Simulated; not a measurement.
**Minibands of GaN/AlN superlattices**

Aim: gap, minibands and decay constants of GaN/AlN superlattices of several periods. The crystals are GaN zinc blende(001) and AlN zinc blende(001), on a common net of side 3.217 Å (+0.0 % and +3.4 % against typed lattice constants near PBE's). Layer spacings come from each crystal relaxed along the normal on that net, and the joins take bond lengths estimated from both crystals. The stacks are then relaxed. The first steps treat the bulk crystals alone.

Program: an electronic-structure code. Level of theory: PBE DFT, plane waves, PAW files, in the first sound run; inputs show where later runs differ. Results are calculated unless marked as measured.

**1. Starting point**

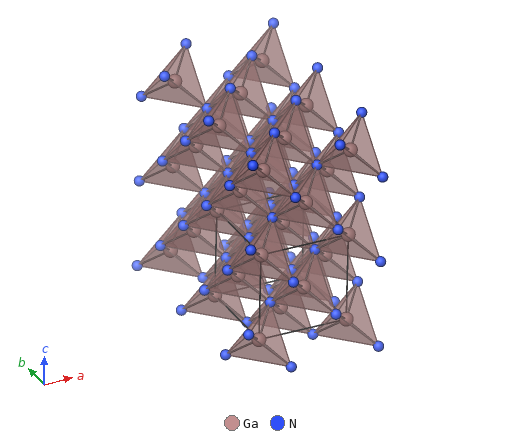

Start, viewed slightly off an axis; gallium pink, nitrogen blue. 1×2×2 cells are drawn. This picture shows the conventional cell, with its axes. Some periodic images of atoms are drawn too.

Coordinates:

```cif
data_structure
_symmetry_space_group_name_H-M 'P 1'
_symmetry_Int_Tables_number 1
_cell_length_a 3.2173
_cell_length_b 3.2173
_cell_length_c 4.5500
_cell_angle_alpha 90.000
_cell_angle_beta 90.000
_cell_angle_gamma 90.000
_cell_volume 47.10
loop_
_atom_site_label
_atom_site_type_symbol
_atom_site_fract_x
_atom_site_fract_y
_atom_site_fract_z
_atom_site_occupancy
Ga1 Ga 0.00000 0.00000 0.00000 1
N2 N 0.50000 0.00000 0.25000 1
Ga3 Ga 0.50000 0.50000 0.50000 1
N4 N 0.00000 0.50000 0.75000 1
```

**2. Relaxing along the normal, strain 0, crystal GaN zinc blende(001)**

The crystal is held to the common net and relaxed along the normal.

input.yaml

```yaml
crystal:
  lattice:
    - [3.2173358544, 0.0, 0.0]
    - [0.0, 3.2173358544, 0.0]
    - [0.0, 0.0, 4.55]
  atoms:
    - { symbol: Ga, position: [0.0, 0.0, 0.0] }
    - { symbol: "N", position: [0.5, 0.0, 0.25] }
    - { symbol: Ga, position: [0.5, 0.5, 0.5] }
    - { symbol: "N", position: [0.0, 0.5, 0.75] }
kpoints:
  mp_grid: { grid: [8, 8, 6] }
scf:
  occupations: { method: fixed }
  max_iter: 120
hamiltonian:
  xc: pbe
output: {}
relax:
  f_tol: 0.01
  max_steps: 40
  cell: { fix: [a, b, angles] }
```

Run with:

```bash
$ dft run input.yaml --threads 8 --pin off --max-ram 20480MiB --backend cpu --events-out ev --progress --plain --runs-dir out
```

Numbers of over 12 decimals in the logs are rounded to 6 here.

Output:

```text
Engine: dft, aarch64-unknown-linux-gnu
Pseudopotentials: kind: paw
Pseudopotential: Ga, paw, valence charge 13, recommended cutoff 420 eV (normal), Ga.paw
Pseudopotential: N, paw, valence charge 5, recommended cutoff 420 eV (normal), N.paw
Functional definition: PBE
  parameter kappa = 0.804
  parameter beta = 0.066725
  exchange = pbe_x(kappa = kappa, mu = beta*pi^2/3)
  correlation = pbe_c(beta = beta)
Crystal: 4 atoms, lattice volume = 47.098 Å³
Basis set: ecut = 420 eV, 919 PW (Γ), exchange–correlation on 48×48×64 points (8 copies of the dense FFT grid, shifted against one another)
Bands: 22, of which v1, the nominal top of the filled ones, is band 18 counted from 1 (17 counted from 0)
Symmetry: 16 space group operations
Space group: F-43m (ITA 216), of the structure as read, at distance tolerance 3.6e-5 Å
k-points: 60 of 384 (time reversal used)
Non-local potential: Ga, projectors of the file, l = 0: 2, l = 1: 2, l = 2: 3, l = 3: 1
Non-local potential: N, projectors of the file, l = 0: 2, l = 1: 2, l = 2: 1
PAW form: soft (Blöchl's): semilocal exchange-correlation on the pseudo side does not see the compensation charge
PAW one-centre angular grid: Ga, 590 points (default); XC on 64 Gauss nodes
PAW one-centre angular grid: N, 110 points (default); XC on 64 Gauss nodes
Initial density: superposition of atomic densities (neutral atoms: chi_scale 0, normalization atom), corrected by the library's trained network
Initial wavefunctions: pseudopotential atomic-orbital guess
Functional: x = pbe(κ = 0.804, μ = 0.219515), c = pbe(β = 0.066725)
SCF iter   1: F=—  HF=-8335.814822 eV  |F-HF|=—  |Δ(HF+E_count)|=         —  Δρ=6.69e-4  dr2=1.02e-4  ethr=1.77e-3  ⟨swp⟩=4.3  Hψ=4579  notcnv=0  defer=82
preconditioner: auto → none  [insulator: Δε(μ)=1.530 eV  Ē_g=16.314 eV  n_scr=14 (ndim 8)  ℏωp=32.5 eV  f_vac=0.002  ε∞_Penn≈5.0]
SCF iter   2: F=—  HF=-8335.815456 eV  |F-HF|=—  |Δ(HF+E_count)|=   6.34e-4  Δρ=3.67e-4  dr2=2.41e-5  ethr=2.83e-7  ⟨swp⟩=2.9  Hψ=3158  notcnv=0  defer=120
SCF iter   3: F=—  HF=-8335.815568 eV  |F-HF|=—  |Δ(HF+E_count)|=   1.12e-4  Δρ=1.74e-4  dr2=5.35e-6  ethr=6.70e-8  ⟨swp⟩=2.0  Hψ=2293  notcnv=0  defer=48
SCF iter   4: F=—  HF=-8335.815597 eV  |F-HF|=—  |Δ(HF+E_count)|=   2.86e-5  Δρ=5.72e-5  dr2=8.81e-7  ethr=1.49e-8  ⟨swp⟩=2.0  Hψ=2400  notcnv=0  defer=88
iter 5 did not close the SCF: its close was put off for the readings that it lacked (scf_convergence_deferred on its scf_iter line)
SCF iter   5: F=-8335.815598 eV  HF=-8335.815598 eV  |F-HF|=1.49e-8  |Δ(HF+E_count)|=   1.29e-6  Δρ=8.36e-6  dr2=1.61e-8  ethr=2.45e-9  ⟨swp⟩=2.5  Hψ=2338  notcnv=0  defer=100
SCF iter   6: F=-8335.815598 eV  HF=-8335.815598 eV  |F-HF|=1.18e-8  |Δ(HF+E_count)|=   4.76e-8  Δρ=7.02e-6  dr2=1.16e-8  ethr=4.48e-11  ⟨swp⟩=2.0  Hψ=4994  notcnv=0
SCF 1 converged in 6 iterations: F = -8335.815598 eV  dr2 = 1.16e-8
  greatest PAW one-centre occupation: 0.995 electrons in one spin orbital (limit 2), on the Ga atom at site 2 (counted from 0), in its partial waves of l = 2
relax step   1: F+E_penalty+E_count = -8335.81559818 eV  Δ(F+E_penalty+E_count) = +0.000e0 eV  max|allowed force component| = 3.469e-17 eV/Å  Δτ_max = 0.0000 Å  P = -0.171 GPa  Ω = 47.098 Å³  fix = [a, b, alpha, beta, gamma]  reactions: a -0.167, b -0.167 GPa  (6 SCF iters, dr2 threshold 1.00e-7 eV, accepted)
Crystal: 4 atoms, lattice volume = 47.077 Å³
Initial density: handed on by an earlier stage of this run
Initial wavefunctions: those handed on with the density
iter 1 solved again at ethr=1.21e-8 eV; its pass at ethr=3.10e-3 eV (dr2=4.34e-6 eV) is discarded
SCF iter   1: F=—  HF=-8335.815639 eV  |F-HF|=—  |Δ(HF+E_count)|=         —  Δρ=9.59e-5  dr2=4.56e-6  ethr=1.21e-8  ⟨swp⟩=2.1  Hψ=5910  notcnv=0
automatic band count: iteration 1 solves 21 bands in place of 22: the levels show a gap, and the empty bands left out lie too high to hold charge; the band table lists the bands solved (type scf.n_extra_bands for more)
preconditioner: auto → none  [insulator: Δε(μ)=1.537 eV  Ē_g=15.813 eV  n_scr=14 (ndim 8)  ℏωp=32.5 eV  f_vac=0.002  ε∞_Penn≈5.2]
SCF iter   2: F=—  HF=-8335.815681 eV  |F-HF|=—  |Δ(HF+E_count)|=   4.21e-5  Δρ=5.03e-5  dr2=9.43e-7  ethr=1.21e-8  ⟨swp⟩=2.0  Hψ=2337  notcnv=0
SCF iter   3: F=-8335.815681 eV  HF=-8335.815681 eV  |F-HF|=1.03e-8  |Δ(HF+E_count)|=   2.23e-7  Δρ=1.40e-5  dr2=6.13e-8  ethr=2.19e-10  ⟨swp⟩=3.0  Hψ=5296  notcnv=0
SCF 2 converged in 3 iterations: F = -8335.815681 eV  dr2 = 6.13e-8
relax step   2: F+E_penalty+E_count = -8335.81568066 eV  Δ(F+E_penalty+E_count) = -8.248e-5 eV  max|allowed force component| = 8.327e-17 eV/Å  Δτ_max = 0.0000 Å  P = -0.090 GPa  Ω = 47.077 Å³  energy of the carried Pulay correction = +6.659e-5 eV  fix = [a, b, alpha, beta, gamma]  reactions: a -0.106, b -0.106 GPa  (3 SCF iters, dr2 threshold 7.89e-8 eV, accepted)
Crystal: 4 atoms, lattice volume = 47.066 Å³
iter 1 solved again at ethr=3.55e-9 eV; its pass at ethr=3.10e-3 eV (dr2=1.28e-6 eV) is discarded
SCF iter   1: F=—  HF=-8335.815672 eV  |F-HF|=—  |Δ(HF+E_count)|=         —  Δρ=5.18e-5  dr2=1.34e-6  ethr=3.55e-9  ⟨swp⟩=2.1  Hψ=5890  notcnv=0
automatic band count: iteration 1 solves 21 bands in place of 22: the levels show a gap, and the empty bands left out lie too high to hold charge; the band table lists the bands solved (type scf.n_extra_bands for more)
preconditioner: auto → none  [insulator: Δε(μ)=1.537 eV  Ē_g=15.814 eV  n_scr=14 (ndim 8)  ℏωp=32.5 eV  f_vac=0.002  ε∞_Penn≈5.2]
SCF iter   2: F=—  HF=-8335.815715 eV  |F-HF|=—  |Δ(HF+E_count)|=   4.29e-5  Δρ=2.97e-5  dr2=2.92e-7  ethr=3.55e-9  ⟨swp⟩=2.0  Hψ=2336  notcnv=0
SCF iter   3: F=—  HF=-8335.815715 eV  |F-HF|=—  |Δ(HF+E_count)|=   4.58e-8  Δρ=1.09e-5  dr2=3.69e-8  ethr=8.10e-10  ⟨swp⟩=2.0  Hψ=1639  notcnv=0
SCF iter   4: F=-8335.815715 eV  HF=-8335.815715 eV  |F-HF|=2.34e-9  |Δ(HF+E_count)|=   1.37e-8  Δρ=2.97e-6  dr2=2.63e-9  ethr=2.32e-11  ⟨swp⟩=4.0  Hψ=4735  notcnv=0
SCF 3 converged in 4 iterations: F = -8335.815715 eV  dr2 = 2.63e-9
relax step   3: F+E_penalty+E_count = -8335.81571473 eV  Δ(F+E_penalty+E_count) = -3.407e-5 eV  max|allowed force component| = 2.064e-16 eV/Å  Δτ_max = 0.0000 Å  P = -0.051 GPa  Ω = 47.066 Å³  energy of the carried Pulay correction = +9.876e-5 eV  fix = [a, b, alpha, beta, gamma]  reactions: a -0.076, b -0.076 GPa  (4 SCF iters, dr2 threshold 8.37e-9 eV, accepted)
Initial wavefunctions: pseudopotential atomic-orbital guess (no wavefunctions were taken with the density)
iter 1 solved again at ethr=2.18e-8 eV; its pass at ethr=3.10e-3 eV (dr2=7.86e-6 eV) is discarded
SCF iter   1: F=—  HF=-8335.815597 eV  |F-HF|=—  |Δ(HF+E_count)|=         —  Δρ=4.61e-6  dr2=3.34e-9  ethr=2.18e-8  ⟨swp⟩=3.1  Hψ=8564  notcnv=0  defer=117
preconditioner: auto → none  [insulator: Δε(μ)=1.537 eV  Ē_g=16.324 eV  n_scr=14 (ndim 8)  ℏωp=32.5 eV  f_vac=0.002  ε∞_Penn≈5.0]
SCF iter   2: F=—  HF=-8335.815637 eV  |F-HF|=—  |Δ(HF+E_count)|=   4.04e-5  Δρ=2.88e-6  dr2=2.05e-9  ethr=9.29e-12  ⟨swp⟩=2.0  Hψ=2405  notcnv=0  defer=44
SCF iter   3: F=—  HF=-8335.815637 eV  |F-HF|=—  |Δ(HF+E_count)|=  6.38e-10  Δρ=1.54e-6  dr2=3.09e-10  ethr=5.69e-12  ⟨swp⟩=2.0  Hψ=2192  notcnv=0  defer=44
SCF iter   4: F=—  HF=-8335.815637 eV  |F-HF|=—  |Δ(HF+E_count)|=  4.49e-10  Δρ=5.82e-7  dr2=5.84e-11  ethr=1.00e-12  ⟨swp⟩=2.0  Hψ=1704  notcnv=0  defer=44
SCF iter   5: F=-8335.815637 eV  HF=-8335.815637 eV  |F-HF|=1.82e-12  |Δ(HF+E_count)|=  8.55e-11  Δρ=1.49e-7  dr2=3.44e-12  ethr=1.00e-12  ⟨swp⟩=4.0  Hψ=4775  notcnv=0
SCF 4 converged in 5 iterations: F = -8335.815637 eV  dr2 = 3.44e-12
relax step   4: F+E_penalty+E_count = -8335.81563712 eV  Δ(F+E_penalty+E_count) = +7.762e-5 eV  max|allowed force component| = 2.168e-16 eV/Å  Δτ_max = 0.0000 Å  P = -0.054 GPa  Ω = 47.066 Å³  fix = [a, b, alpha, beta, gamma]  reactions: a -0.078, b -0.078 GPa  stress off target by 5.19e-3 GPa on what of the cell is left free  SCF on the basis re-selected at this cell (its energy is not comparable with the rows above)  (5 SCF iters)
basis re-selected at this cell: Δ(F+E_penalty+E_count) = +7.762e-5 eV, ΔP = -0.003 GPa vs the last step (what re-selecting the basis moved, of the pressure what is left beyond the Pulay correction that the steps carried, after the strain that the cell walked since its last selection, with what the two solves' SCF thresholds leave and, on support functions, any second-order correction that the steps lacked; it is no m [...]
SCF converged after 5 iterations
Free energy (F): -8335.815637 eV
Harris-Foulkes:  -8335.815637 eV  (|F-HF|=1.82e-12)
Internal energy: -8335.815637 eV  (E = F + TS)
E sigma→0 (E₀):  -8335.815637 eV
Fermi energy:    9.235664 eV
--- Per-component energies (eV) ---
  E_band       = -24.679014
  E_kinetic    = 491.976764
  E_local      = -3943.398309  (includes V_loc(G=0)·N_el)
  E_nonlocal   = 948.462625
  E_hartree    = 1810.168012
  E_xc         = -256.802062
  E_vxc        = -267.210220  (∫ρ·V_xc dr)
  E_paw        = -4240.642440  (= ΣΔE_a)
  E_vpaw       = -874.845941  (= ΣTr[D̂ρ^β])
  E_aug_tail   = 0.000063  (compensation charges beyond the density's cutoff)
  E_ewald      = -3145.580290
  E_smearing   = -0.000000  (= −TS)
  E_closure    = 0.000000  (closes the sum)
  Σ components = -8335.815637   (vs F -8335.815637, Δ=0.00e0)
--- Forces (eV/Å), atoms counted from 1 ---
  atom   1  Ga    -0.00000000     0.00000000     0.00000000
  atom   2  N      0.00000000    -0.00000000     0.00000000
  atom   3  Ga    -0.00000000     0.00000000    -0.00000000
  atom   4  N      0.00000000    -0.00000000     0.00000000
  max |Σ_I F_I| component: 2.78e-17 eV/Å
--- Stress (GPa, compression-positive) ---
       -0.077782       0.000000       0.000000
        0.000000      -0.077782       0.000000
        0.000000       0.000000      -0.005191
  P = ⅓ Tr σ = -0.0536 GPa (-0.536 kbar)
--- Relaxed structure (3 steps of the walk, 3 accepted, 1 SCFs on fresh bases) ---
  F+E_penalty+E_count = -8335.81563712 eV   max|allowed force component| = 2.168e-16 eV/Å   (the final SCF, on the basis selected at the relaxed cell)
  cell:  # Å, volume = 47.0661 Å³
    - [3.2173358544, 0.0, 0]
    - [0.0, 3.2173358544, 0]
    - [0, 0, 4.546904]
  atoms:
    - { symbol: Ga, position: [0, 0, 0] }
    - { symbol: N, position: [0.500000, 0, 0.250000] }
    - { symbol: Ga, position: [0.500000, 0.500000, 0.500000] }
    - { symbol: N, position: [0, 0.500000, 0.750000] }
```

Elapsed: 2.6 s, on 8 threads of Arm Neoverse V2, shared host; peak memory 0.44 GiB; 15 s of CPU time.

Little changed from the start: no atom moved by 0.005 Å and no cell edge by 0.1 %.

This step gave:

* free energy: -8335.8156 eV
* Fermi energy: 9.236 eV
* pressure: -0.05358 GPa

**3. The bulk crystal and its band edges, strain 0, crystal GaN zinc blende(001)**

The band edges of this cell are searched, off the mesh as well.

Edit input.yaml of step 2 so:

```diff
@@ -4,3 +4,3 @@
     - [0.0, 3.2173358544, 0.0]
-    - [0.0, 0.0, 4.55]
+    - [0.0, 0.0, 4.5469038784]
   atoms:
@@ -12,2 +12,3 @@
   mp_grid: { grid: [8, 8, 6] }
+  band_path: { path: [VBM, CBM], npoints: 24 }
 scf:
@@ -17,6 +18,7 @@
   xc: pbe
-output: {}
-relax:
-  f_tol: 0.01
-  max_steps: 40
-  cell: { fix: [a, b, angles] }
+output:
+  eigenvalues: true
+checkpoint:
+  write: GaN.run
+  compress: false
+  write_wavefunctions: false
```

Output:

```text
[...]
Crystal: 4 atoms, lattice volume = 47.066 Å³
Basis set: ecut = 420 eV, 919 PW (Γ)
Bands: 22, of which v1, the nominal top of the filled ones, is band 18 counted from 1 (17 counted from 0)
Symmetry: 16 space group operations
[...]
k-points: 60 of 384 (time reversal used)
[...]
SCF iter   1: F=—  HF=-8335.814897 eV  |F-HF|=—  |Δ(HF+E_count)|=         —  Δρ=6.68e-4  dr2=1.01e-4  ethr=1.77e-3  ⟨swp⟩=4.3  Hψ=4597  notcnv=0  defer=80
[...]
SCF iter   6: F=-8335.815632 eV  HF=-8335.815632 eV  |F-HF|=1.09e-8  |Δ(HF+E_count)|=   4.43e-8  Δρ=6.93e-6  dr2=1.11e-8  ethr=4.52e-11  ⟨swp⟩=3.2  Hψ=5351  notcnv=0
SCF 1 converged in 6 iterations: F = -8335.815632 eV  dr2 = 1.11e-8
[...]
NSCF: frozen V_eff on 40 k-points
[...]
SCF converged after 6 iterations
Free energy (F): -8335.815632 eV
[...]
Internal energy: -8335.815632 eV  (E = F + TS)
E sigma→0 (E₀):  -8335.815632 eV
Fermi energy:    9.235610 eV
[...]
--- Band table (eV; the first three rows and the last of 60) ---
  k-point 0: bands = [... 14 lower, 6.6243, 9.2326, 9.2326, 9.2356, 10.7724, 12.5772, 15.7258, 19.3688]
  k-point 1: bands = [... 14 lower, 6.7715, 8.3666, 9.0168, 9.0168, 11.6702, 12.8278, 15.8114, 18.7615]
  k-point 2: bands = [... 14 lower, 7.1878, 7.1878, 8.4692, 8.4692, 12.9319, 13.4327, 16.0066, 17.5279]
  k-point 59: bands = [... 14 lower, 5.6619, 5.6619, 5.7312, 5.7312, 15.4005, 15.4005, 17.3408, 17.3408]
```

Wall time 1.7 s (8 threads); peak memory 0.43 GiB.

This step gave:

```
gap on the k-mesh   : 1.537 eV
gap on path         : 1.537 eV, by band count; negative where bands overlap
edge places on path : 0, 0 1/A along the path
```

Levels at VBM (eV): -6.01, -2.61, -2.61, 0.00, 0.00, 0.00, 1.54, 3.34, 6.49.

The searched edges give 1.54 eV, as on the mesh.

[end of part 1 of 7]

[Logs are printed without paths, hosts, clocks, repeated set-up lines and the standing remarks that a program may print on its own settings, such as how far it seeks lower states.]

[Hosts, paths, dates, database ids (printed as entryN), source tags and the programs' standing remarks are cut or masked in the printed files.]
